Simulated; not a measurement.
# Band structure of 1T-PtS₂ monolayer

1T-PtS₂ monolayer, with a = 3.542 Å in the plane. The bands below were calculated with the PBE functional (a plane-wave cutoff of 420 eV and 18 × 18 × 1 k-points). Zero is the top of the valence band.

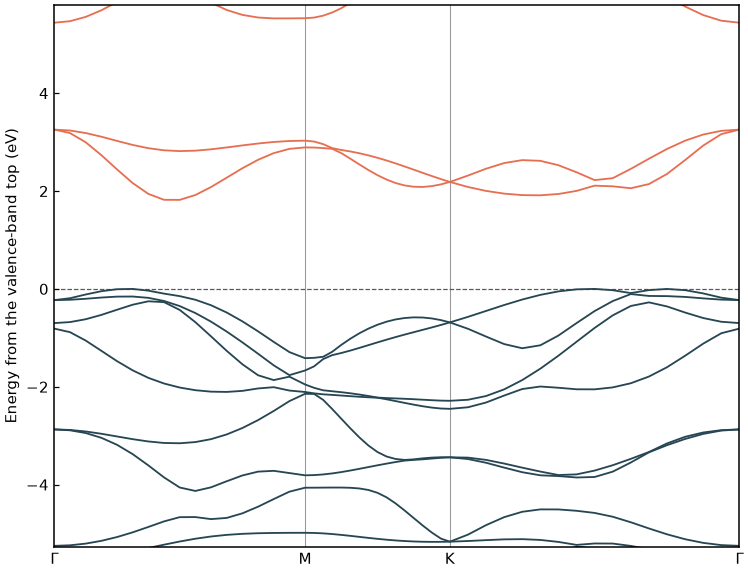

## Exercises

1. Where on the path does the valence band peak?
2. Where does the lowest empty state lie?
3. Is the gap on this path direct, and how large is it?

## Answers

1. Between K and Γ (about 50 % of the way from K). Another maximum, between Γ and K (about 25 % of the way from Γ), lies only 1 meV lower.
2. Between M and Γ (about 50 % of the way from M).
3. Indirect, 1.82 eV; the smallest vertical gap is 1.92 eV.

Gaps from PBE tend to fall short of measured ones, often by a third or more. Spin–orbit coupling is left out.

The run (SCF, bands and DOS, PBE-D3(BJ), PtS2, 3 atoms, k-mesh 18×18×1, cutoff 420 eV) took 12 s on 2 threads of Arm Neoverse V2, shared host.
